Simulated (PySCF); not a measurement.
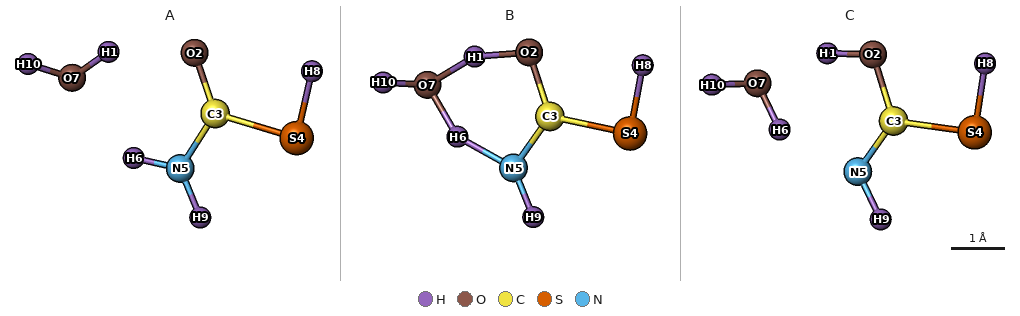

Three geometries of CH$_{5}$NO$_{2}$S: a saddle point and the two minima that it joins, in shuffled order. Style: ball-and-stick. Shown at a tilt. Sticks join atoms that are closer than about 1.2 times the sum of their covalent radii (a little more with hydrogen).

Stationary points at PBE0-D4/def2-TZVP, single-point energies with CCSD(T)/CBS (def2-TZVPP where no basis is named; PySCF 2.14.0). The energies are electronic, without zero-point or thermal terms, and both ends are the minima reached downhill from the saddle, with any fragments still in contact. CCSD(T)/CBS stands for a frozen-core estimate: MP2 correlation extrapolated from def2-TZVPP and def2-QZVPP, CCSD(T) minus MP2 from the smaller set.

Identify the saddle point and describe the reaction.

Frame B is the saddle point. From C over the saddle to A, bonds form: H1–O7 (1.69 → 1.22 → 0.97 Å), N5–H6 (1.86 → 1.34 → 1.02 Å). Bonds break: H1–O2 (1.00 → 1.21 → 1.91 Å), H6–O7 (0.98 → 1.16 → 1.98 Å). The saddle has one imaginary mode, 1450i cm⁻¹. With CCSD(T)/CBS the barrier is 11.5 kcal/mol from C and 23.4 kcal/mol from A, and A lies 11.9 kcal/mol below C.

Run times: 3 of the runs behind this (PBE0-D4/def2-TZVP vibrational analysis; inputs of 10 atoms) took 6.6 to 6.7 min of wall time each, on 4 threads of Arm Neoverse V2. The hosts were shared with other jobs.
